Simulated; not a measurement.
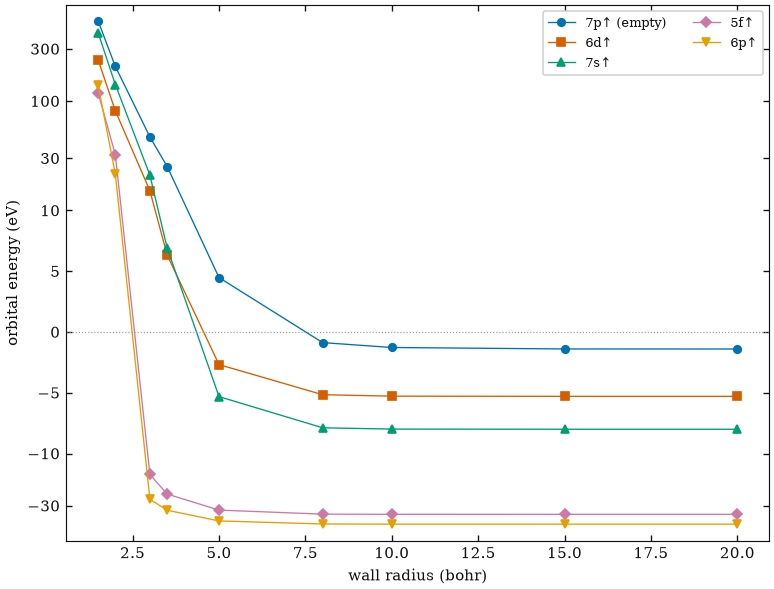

A free Bh atom; electrons: [Rn] 5f14 6d5 7s2 (high spin). It is put inside a hard spherical wall of varying radius. Computed with the in-house radial solver: scalar-relativistic Kohn-Sham, PBE, spin-polarised, spherical densities, finite nucleus. The plot shows the outer orbital energies (spin up), on a scale that is linear within ±10 eV and logarithmic beyond.

### Describe the level shifts under confinement.

The levels rise as the wall closes in: 6d↑ goes from −5.30 eV at 20 bohr to 238.8 eV at 1.5 bohr and passes zero between 5 and 3.5 bohr. On compression 6d↑ drops below 7s↑ between 5 and 3.5 bohr and 5f↑ drops below 6p↑ between 2 and 1.5 bohr; in each crossing pair the level of higher l rises less. The fastest to rise is 7p↑ (by 542.5 eV), the slowest 5f↑ (by 155.6 eV): the wall presses hardest on the most extended orbitals.

Cost: 9 timed runs behind this took 0.34 to 0.42 s of wall time each (median 0.38 s), on one thread (processor not recorded).
